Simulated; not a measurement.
## SiO$_{2}$: single-point calculation

The run: single-point calculation of SiO$_{2}$ (I4/mmm, 3 atoms in the cell). Method and program: DFT PBE, scalar-relativistic, plane waves, PAW, spin-polarised.

The structure was made by swapping elements on the sites of another compound; it need not be a known phase. It belongs to a series of runs on one base structure; here: Ti2Pd type (I4/mmm, No. 139). Figures and captions count atoms from 1; the log counts them from 0 in places.

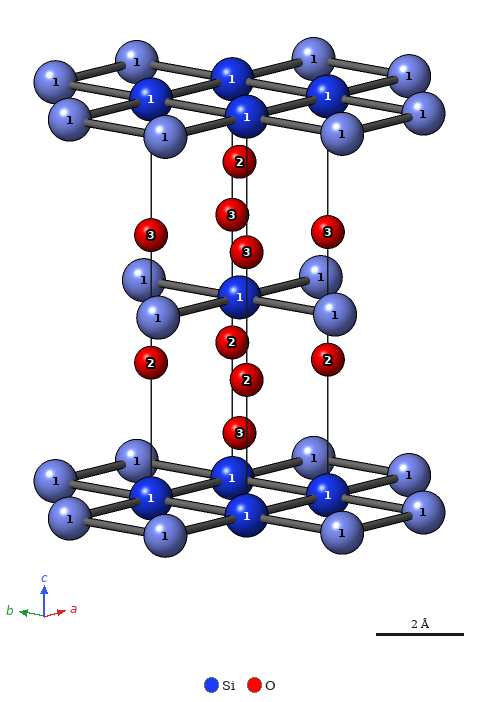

*The input geometry (ball-and-stick view of the cell 2 times as large as that of the calculation, set on its symmetry axes, seen at an oblique angle; neighbours outside the cell are drawn fainter; atoms are numbered from 1 in the order of the input). An atom can appear more than once, as a periodic image.*

Summary

| quantity | value |
| --- | --- |
| outcome | converged |
| space group (tolerance 0.01 Å) | I4/mmm (139) |
| electrons treated | 16 |
| free energy | −1763.4867 eV |
| Fermi energy | 3.746 eV |
| gap on the k-point mesh | none (metallic) |
| net moment of the cell | 0.34 μB |
| integrated absolute moment | 0.44 μB |
| pressure | −30.62 GPa |
| largest force (length of the vector) | 3.568 eV/Å |
| hardware | 1 thread of Arm Neoverse V1, 24 GiB of memory available, shared host |
| wall time | 9.8 s |
| peak memory | 0.31 GiB |

Notes

The cell is under a tension of 31 GPa at this level, so it is not at its equilibrium volume.

The input
```yaml
crystal:
  lattice:
    - [-1.449968865, 1.449968865, 4.7177951357]
    - [1.449968865, -1.449968865, 4.7177951357]
    - [1.449968865, 1.449968865, -4.7177951357]
  atoms:
    - { symbol: Si, position: [0.0, 0.0, 0.0] }
    - { symbol: O, position: [0.34, 0.34, 0.0], spin: 1.0 }
    - { symbol: O, position: [0.66, 0.66, 0.0], spin: 1.0 }
basis:
  ecutwfc: 420
kpoints:
  mp_grid: { grid: [8, 8, 8] }
hamiltonian:
  xc: pbe
scf:
  occupations: { method: gaussian, width: 0.1 }
  lower_state_search: "off"
output:
  forces: true
  stress: true
  eigenvalues: true
  populations: true
magnetization:
  spin_polarized: true
```

Launch command:
```bash
dft run input.yaml --threads 1 --pin off --max-ram 2560MiB --backend cpu --events-out ev --progress --plain --runs-dir out
```

Log
```
basis.fft_grid_basis auto: the FFT boxes are laid along the combinations [[1, 0, 1], [0, 1, 1], [0, 0, 1]] of the cell's own vectors, 2.900, 2.900 and 5.144 Å long. The dense box has 20×20×36 points. Along the cell's own vectors, as sized, it would have 36×36×36, 3.24 times as many. Of the 16 symmetry operations that the crystal satisfies within crystal.symmetry.tolerance (time reversal apart; of a slab, those that keep its plane) the dense box along the cell's own vectors carries 16, and the one as laid loses 12 of those. basis.fft_grid_basis: typed keeps the cell's own vectors: state it where this run's energies or levels are differenced outside the engine with another run's, or held beside a run that keeps those vectors.
Engine: dft, aarch64-unknown-linux-gnu
Pseudopotentials: kind: paw
Pseudopotential: Si, paw, valence charge 4, recommended cutoff 420 eV (normal), Si.paw
Pseudopotential: O, paw, valence charge 6, recommended cutoff 420 eV (normal), O.paw
Functional definition: PBE
  parameter kappa = 0.804
  parameter beta = 0.06672455060314922
  exchange = pbe_x(kappa = kappa, mu = beta*pi^2/3)
  correlation = pbe_c(beta = beta)
Crystal: 3 atoms, lattice volume = 39.675 Å³
Basis set: ecut = 420 eV, 763 PW (Γ), FFT grids on a1+a3, a2+a3, a3, exchange–correlation on 40×40×72 points (8 copies of the dense FFT grid, shifted against one another)
Bands: 13, of which v1, the nominal top of the filled ones, is band 8 counted from 1 (7 counted from 0)
Symmetry: 16 space group operations
Space group: I4/mmm (ITA 139), of the structure as read, at distance tolerance 3.4e-5 Å
Magnetic group: BNS 139.531 (UNI 1191), of the structure as read, at distance tolerance 3.4e-5 Å
k-points: 59 of 512
Non-local potential: Si, projectors of the file, l = 0: 2, l = 1: 2, l = 2: 2
Non-local potential: O, projectors of the file, l = 0: 2, l = 1: 2, l = 2: 1
PAW form: soft (Blöchl's): semilocal exchange-correlation on the pseudo side does not see the compensation charge
PAW one-centre angular grid: Si, 110 points (default); XC on 64 Gauss nodes
PAW one-centre angular grid: O, 110 points (default); XC on 64 Gauss nodes
Initial density: superposition of atomic densities (chi_scale 0.1, normalization cell, long waves kept (reshape's long-wave potential 0.25 eV rms))
Starting moments: Σ|m| = 2 μB on 2 of 3 sites
Initial wavefunctions: pseudopotential atomic-orbital guess
Functional: x = pbe(κ = 0.804, μ = 0.2195149727645171), c = pbe(β = 0.06672455060314922)
iter 1 solved again at ethr=1.32e-3 eV; its pass at ethr=3.10e-3 eV (dr2=2.11e-1 eV) is discarded
SCF iter   1: F=—  HF=-1763.415489 eV  |F-HF|=—  |Δ(HF+E_count)|=         —  Δρ=1.83e-2 (↑1.83e-2 ↓1.66e-2)  dr2=2.17e-1  dr2_m=4.88e-2  M=1.452 μB ∫|m|=1.566 μB  β_m=0.30  ethr=1.32e-3  ⟨swp⟩=1.0  Hψ=11585  notcnv=0
preconditioner: auto → Kerker (q_TF=auto, 2.345 Å⁻¹)  [metal: Δε(μ)=0.025 eV  Ē_g=11.306 eV  σ=0.100 eV  W_gap=0.14  n_scr=10 (ndim 8)  ℏωp=23.6 eV  f_vac=0.000  D(μ)=3.03/eV (n_scr^D=32)]
spin=Collinear: Kerker preconditioning applied to the charge; magnetization (m = ρ↑ − ρ↓) channel mixes plain (no charge-response kernel on spin).
SCF iter   2: F=—  HF=-1763.420142 eV  |F-HF|=—  |Δ(HF+E_count)|=   4.65e-3  Δρ=1.51e-2 (↑1.51e-2 ↓1.42e-2)  dr2=1.41e-1  dr2_m=4.25e-2  M=1.364 μB ∫|m|=1.490 μB  β_m=0.30  ethr=1.32e-3  ⟨swp⟩=1.1  Hψ=1549  notcnv=0
SCF iter   3: F=—  HF=-1763.405438 eV  |F-HF|=—  |Δ(HF+E_count)|=   1.47e-2  Δρ=8.97e-3 (↑7.95e-3 ↓8.97e-3)  dr2=5.12e-3  dr2_m=2.49e-2  M=1.324 μB ∫|m|=1.459 μB  β_m=0.30  ethr=8.83e-4  ⟨swp⟩=2.2  Hψ=2830  notcnv=0
SCF iter   4: F=—  HF=-1763.414864 eV  |F-HF|=—  |Δ(HF+E_count)|=   9.43e-3  Δρ=8.43e-3 (↑7.71e-3 ↓8.43e-3)  dr2=2.49e-3  dr2_m=2.31e-2  M=1.260 μB ∫|m|=1.402 μB  β_m=0.30  ethr=3.20e-5  ⟨swp⟩=1.0  Hψ=1613  notcnv=0
SCF iter   5: F=—  HF=-1763.422297 eV  |F-HF|=—  |Δ(HF+E_count)|=   7.43e-3  Δρ=7.87e-3 (↑7.87e-3 ↓7.60e-3)  dr2=5.94e-4  dr2_m=2.17e-2  M=1.200 μB ∫|m|=1.348 μB  β_m=0.30  ethr=1.55e-5  ⟨swp⟩=2.0  Hψ=2257  notcnv=0
SCF iter   6: F=—  HF=-1763.428939 eV  |F-HF|=—  |Δ(HF+E_count)|=   6.64e-3  Δρ=7.84e-3 (↑7.65e-3 ↓7.84e-3)  dr2=1.71e-4  dr2_m=2.18e-2  M=1.138 μB ∫|m|=1.288 μB  β_m=0.30  ethr=3.71e-6  ⟨swp⟩=2.2  Hψ=2361  notcnv=0
SCF iter   7: F=—  HF=-1763.434695 eV  |F-HF|=—  |Δ(HF+E_count)|=   5.76e-3  Δρ=7.84e-3 (↑7.43e-3 ↓7.84e-3)  dr2=5.52e-4  dr2_m=2.11e-2  M=1.080 μB ∫|m|=1.233 μB  β_m=0.30  ethr=1.07e-6  ⟨swp⟩=2.2  Hψ=2482  notcnv=0
SCF iter   8: F=—  HF=-1763.439720 eV  |F-HF|=—  |Δ(HF+E_count)|=   5.02e-3  Δρ=7.52e-3 (↑7.30e-3 ↓7.52e-3)  dr2=3.68e-4  dr2_m=1.99e-2  M=1.028 μB ∫|m|=1.182 μB  β_m=0.30  ethr=1.07e-6  ⟨swp⟩=2.4  Hψ=2558  notcnv=0
SCF iter   9: F=—  HF=-1763.444328 eV  |F-HF|=—  |Δ(HF+E_count)|=   4.61e-3  Δρ=7.47e-3 (↑7.03e-3 ↓7.47e-3)  dr2=5.17e-4  dr2_m=1.91e-2  M=0.976 μB ∫|m|=1.131 μB  β_m=0.30  ethr=1.07e-6  ⟨swp⟩=2.2  Hψ=2620  notcnv=0
SCF iter  10: F=—  HF=-1763.448496 eV  |F-HF|=—  |Δ(HF+E_count)|=   4.17e-3  Δρ=7.12e-3 (↑6.84e-3 ↓7.12e-3)  dr2=1.83e-4  dr2_m=1.77e-2  M=0.929 μB ∫|m|=1.085 μB  β_m=0.30  ethr=1.07e-6  ⟨swp⟩=2.1  Hψ=2511  notcnv=0
SCF iter  11: F=—  HF=-1763.452346 eV  |F-HF|=—  |Δ(HF+E_count)|=   3.85e-3  Δρ=6.82e-3 (↑6.63e-3 ↓6.82e-3)  dr2=7.72e-5  dr2_m=1.65e-2  M=0.884 μB ∫|m|=1.040 μB  β_m=0.30  ethr=1.07e-6  ⟨swp⟩=2.0  Hψ=2472  notcnv=0
SCF iter  12: F=—  HF=-1763.455900 eV  |F-HF|=—  |Δ(HF+E_count)|=   3.55e-3  Δρ=6.51e-3 (↑6.42e-3 ↓6.51e-3)  dr2=1.47e-5  dr2_m=1.52e-2  M=0.842 μB ∫|m|=0.998 μB  β_m=0.30  ethr=4.83e-7  ⟨swp⟩=2.0  Hψ=2491  notcnv=0
SCF iter  13: F=—  HF=-1763.459174 eV  |F-HF|=—  |Δ(HF+E_count)|=   3.27e-3  Δρ=6.26e-3 (↑6.21e-3 ↓6.26e-3)  dr2=6.41e-6  dr2_m=1.42e-2  M=0.802 μB ∫|m|=0.957 μB  β_m=0.30  ethr=9.19e-8  ⟨swp⟩=3.2  Hψ=3050  notcnv=0
SCF iter  14: F=—  HF=-1763.462208 eV  |F-HF|=—  |Δ(HF+E_count)|=   3.03e-3  Δρ=6.01e-3 (↑6.01e-3 ↓6.01e-3)  dr2=6.99e-7  dr2_m=1.31e-2  M=0.763 μB ∫|m|=0.918 μB  β_m=0.30  ethr=4.01e-8  ⟨swp⟩=3.2  Hψ=3136  notcnv=0
SCF iter  15: F=—  HF=-1763.465047 eV  |F-HF|=—  |Δ(HF+E_count)|=   2.84e-3  Δρ=6.03e-3 (↑5.78e-3 ↓6.03e-3)  dr2=1.14e-4  dr2_m=1.27e-2  M=0.723 μB ∫|m|=0.878 μB  β_m=0.30  ethr=4.37e-9  ⟨swp⟩=3.3  Hψ=3562  notcnv=0
Mixer restart at iter 15: flushing history
spin-set hold released at iteration 15 (site moments' squared step at or under half its running peak, from the soft ceiling on): the magnetisation degrees of freedom join the quasi-Newton model from the next iteration; the mixer history was flushed
SCF iter  16: F=—  HF=-1763.467755 eV  |F-HF|=—  |Δ(HF+E_count)|=   2.71e-3  Δρ=5.91e-3 (↑5.61e-3 ↓5.91e-3)  dr2=2.72e-4  dr2_m=1.20e-2  M=0.685 μB ∫|m|=0.840 μB  β_m=0.20  ethr=4.37e-9  ⟨swp⟩=3.2  Hψ=3559  notcnv=0
SCF iter  17: F=—  HF=-1763.475882 eV  |F-HF|=—  |Δ(HF+E_count)|=   8.13e-3  Δρ=4.91e-3 (↑4.91e-3 ↓4.80e-3)  dr2=2.76e-4  dr2_m=8.54e-3  M=0.572 μB ∫|m|=0.725 μB  β_m=0.15  ethr=4.37e-9  ⟨swp⟩=4.4  Hψ=4396  notcnv=0
SCF iter  18: F=—  HF=-1763.481532 eV  |F-HF|=—  |Δ(HF+E_count)|=   5.65e-3  Δρ=3.87e-3 (↑3.87e-3 ↓2.98e-3)  dr2=5.32e-4  dr2_m=4.23e-3  M=0.498 μB ∫|m|=0.639 μB  β_m=0.57  ethr=4.37e-9  ⟨swp⟩=4.3  Hψ=4611  notcnv=0  defer=1
SCF iter  19: F=—  HF=-1763.484308 eV  |F-HF|=—  |Δ(HF+E_count)|=   2.78e-3  Δρ=1.90e-3 (↑1.90e-3 ↓1.80e-3)  dr2=1.49e-3  dr2_m=9.95e-4  M=0.178 μB ∫|m|=0.249 μB  β_m=0.66  ethr=4.37e-9  ⟨swp⟩=5.7  Hψ=6122  notcnv=0  defer=2
SCF iter  20: F=—  HF=-1763.485595 eV  |F-HF|=—  |Δ(HF+E_count)|=   1.29e-3  Δρ=1.32e-3 (↑1.32e-3 ↓1.10e-3)  dr2=3.99e-5  dr2_m=5.23e-4  M=0.245 μB ∫|m|=0.323 μB  β_m=0.79  ethr=4.37e-9  ⟨swp⟩=4.1  Hψ=4331  notcnv=0  defer=5
SCF iter  21: F=—  HF=-1763.486681 eV  |F-HF|=—  |Δ(HF+E_count)|=   1.09e-3  Δρ=3.85e-4 (↑3.85e-4 ↓2.00e-4)  dr2=3.09e-5  dr2_m=2.76e-5  M=0.329 μB ∫|m|=0.426 μB  β_m=0.89  ethr=4.37e-9  ⟨swp⟩=4.1  Hψ=4048  notcnv=0  defer=5
SCF iter  22: F=—  HF=-1763.486715 eV  |F-HF|=—  |Δ(HF+E_count)|=   3.38e-5  Δρ=9.74e-5 (↑9.74e-5 ↓7.65e-5)  dr2=6.41e-6  dr2_m=2.06e-6  M=0.343 μB ∫|m|=0.443 μB  β_m=0.95  ethr=4.37e-9  ⟨swp⟩=3.3  Hψ=3349  notcnv=0  defer=5
SCF iter  23: F=—  HF=-1763.486716 eV  |F-HF|=—  |Δ(HF+E_count)|=   1.51e-6  Δρ=3.17e-5 (↑1.78e-5 ↓3.17e-5)  dr2=8.56e-8  dr2_m=1.74e-7  M=0.344 μB ∫|m|=0.445 μB  β_m=0.97  ethr=6.25e-10  ⟨swp⟩=5.3  Hψ=7818  notcnv=0
SCF iter  24: F=—  HF=-1763.486716 eV  |F-HF|=—  |Δ(HF+E_count)|=   1.41e-7  Δρ=1.76e-5 (↑1.66e-5 ↓1.76e-5)  dr2=1.73e-7  dr2_m=8.07e-8  M=0.344 μB ∫|m|=0.445 μB  β_m=0.93  ethr=5.35e-10  ⟨swp⟩=4.4  Hψ=5180  notcnv=0
iter 25 did not close the SCF: its close was put off for a magnetic moment that had not settled (scf_convergence_deferred on its scf_iter line)
SCF iter  25: F=-1763.486716 eV  HF=-1763.486716 eV  |F-HF|=2.70e-9  |Δ(HF+E_count)|=   4.26e-8  Δρ=6.26e-6 (↑6.26e-6 ↓4.95e-6)  dr2=2.04e-9  dr2_m=1.13e-8  M=0.343 μB ∫|m|=0.444 μB  β_m=0.96  ethr=5.35e-10  ⟨swp⟩=2.2  Hψ=5384  notcnv=0
SCF iter  26: F=-1763.486716 eV  HF=-1763.486716 eV  |F-HF|=1.15e-10  |Δ(HF+E_count)|=   1.50e-8  Δρ=5.26e-7 (↑5.26e-7 ↓3.06e-7)  dr2=1.93e-10  dr2_m=4.16e-11  M=0.344 μB ∫|m|=0.445 μB  ethr=1.27e-11  ⟨swp⟩=1.2  Hψ=4998  notcnv=0
SCF 1 converged in 26 iterations: F = -1763.486716 eV  dr2 = 1.93e-10
  greatest PAW one-centre occupation: 0.887 electrons in one spin orbital (limit 2), on the O atom at site 2 (counted from 0), in its partial waves of l = 0
```

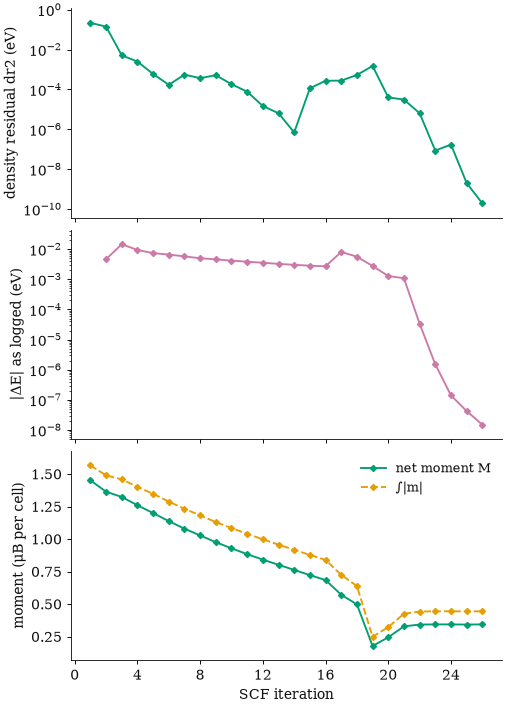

*Convergence of the self-consistent field: density residual dr2, size of the energy change and magnetic moment against the SCF iteration.*

The residual falls unevenly and jumps up by a factor of two or more 5 times on the way down. The net moment goes from 1.5 to 0.3 μB per cell.

```
SCF converged after 26 iterations
Magnetization: 0.3435 μB (8.1718 up, 7.8282 down)
Absolute magnetization: 0.4446 μB (∫|ρ↑−ρ↓|, with the PAW one-centre terms)
Spin contamination: 0.0033 ħ² per cell (⟨S²⟩ above its minimum at these occupations)
Per-site moments (μB) at R_I (Å): [(-0.02700653503877878, 1.0503773459261112), (0.1948188411546996, 1.0503773459261112), (0.19481884115469952, 1.0503773459261112)]
Free energy (F): -1763.486716 eV
Harris-Foulkes:  -1763.486716 eV  (|F-HF|=1.15e-10)
Internal energy: -1763.476274 eV  (E = F + TS)
E sigma→0 (E₀):  -1763.481495 eV
Entropy (-TS):   -0.010443 eV (-3.481 meV/atom)
Fermi energy:    3.746494 eV
--- Per-component energies (eV) ---
  E_band       = -34.179565
  E_kinetic    = 367.283974
  E_local      = -708.632331  (includes V_loc(G=0)·N_el)
  E_nonlocal   = 119.510310
  E_hartree    = 240.334864
  E_xc         = -195.320125
  E_vxc        = -225.052323  (∫ρ·V_xc dr)
  E_paw        = -823.517258  (= ΣΔE_a)
  E_vpaw       = -67.963080  (= ΣTr[D̂ρ^β])
  E_aug_tail   = 0.004448  (compensation charges beyond the density's cutoff)
  E_ewald      = -763.140156
  E_smearing   = -0.010443  (= −TS)
  E_closure    = -0.000000  (closes the sum)
  Σ components = -1763.486716   (vs F -1763.486716, Δ=0.00e0)
--- Forces (eV/Å), atoms counted from 1 ---
  atom   1  Si     0.00000000    -0.00000000    -0.00000000
  atom   2  O     -0.00000000     0.00000000     3.56814674
  atom   3  O      0.00000000     0.00000000    -3.56814674
  max |Σ_I F_I| component: 1.33e-15 eV/Å
--- Stress (GPa, compression-positive) ---
      -24.593254      -0.000000      -0.000000
       -0.000000     -24.593254       0.000000
       -0.000000       0.000000     -42.661900
  P = ⅓ Tr σ = -30.6161 GPa (-306.161 kbar)
--- Band table (eV; the first three rows and the last of 118) ---
  k-point 0 ↑: bands = ["-13.6951", "-12.2443", "-3.7822", "2.4131", "2.7660", "2.7715", "2.7715", "3.2050", "3.2050", "7.9723", "11.2758", "11.2758", "12.0341"]
  k-point 1 ↑: bands = ["-13.4821", "-12.1909", "-3.4597", "1.4870", "1.5512", "2.4386", "2.7404", "3.5227", "4.3452", "8.3152", "9.0323", "10.2430", "15.0276"]
  k-point 2 ↑: bands = ["-12.9510", "-12.0801", "-2.6066", "0.7397", "1.1324", "1.6886", "1.7042", "3.7293", "4.3965", "7.6269", "8.5473", "8.9256", "15.9338"]
  k-point 58 ↓: bands = ["-12.9628", "-12.5207", "-3.5894", "1.9094", "2.7462", "2.7462", "3.9464", "3.9464", "5.0569", "6.6394", "11.2204", "11.2204", "11.8209"]
--- Löwdin populations: 3 sites ---
  site symbol       q [e]    m [muB]
     0     Si      3.0902    -0.0559
     1      O      6.3958     0.2020
     2      O      6.3958     0.2020
  spilling = 0.007388 (of n_electrons = 16.000000)
```

File populations.tsv
```
# site	symbol	l	j	q_up	q_dn
# orbitals = lowdin
# n_electrons = 16.000000
# spilling = 0.007388
0	Si	0_3S	-	0.744230	0.751233
0	Si	1_3P	-	0.772927	0.821809
1	O	0_2S	-	0.968829	0.968649
1	O	1_2P	-	2.330076	2.128244
2	O	0_2S	-	0.968829	0.968649
2	O	1_2P	-	2.330076	2.128244
```

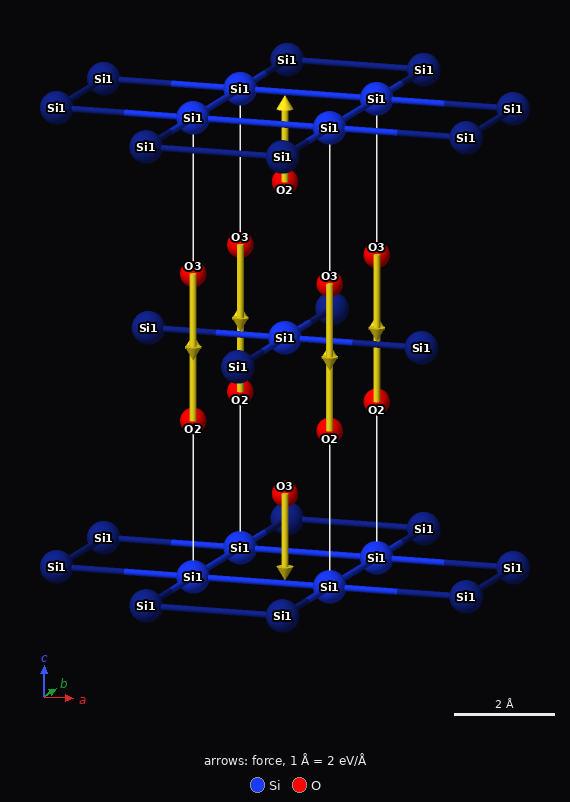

*Forces on the atoms as yellow arrows (ball-and-stick view of the cell 2 times as large as that of the calculation, set on its symmetry axes, seen slightly off an axis; neighbours outside the cell are drawn fainter; atoms are numbered from 1 in the order of the input).*

The largest act on O2, O3 (3.57 eV/Å). The geometry is not a stationary point of this energy.

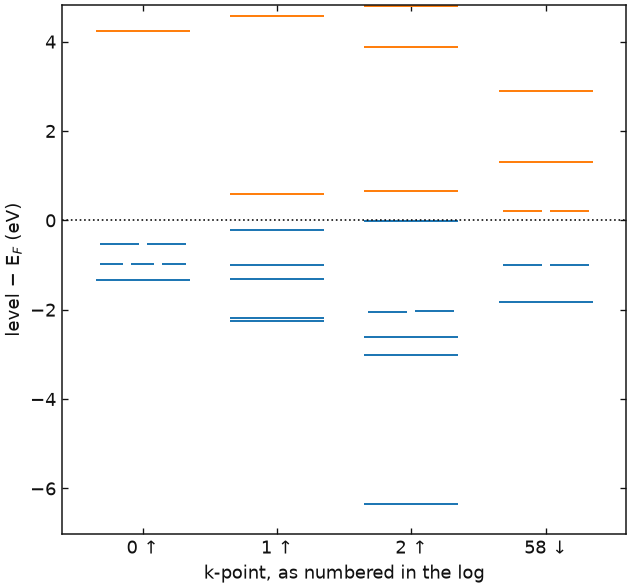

*Kohn–Sham levels near the Fermi level (dotted) at the few k-points that the log prints; levels within 0.02 eV of each other stand side by side.*

The system is metallic on the full mesh.
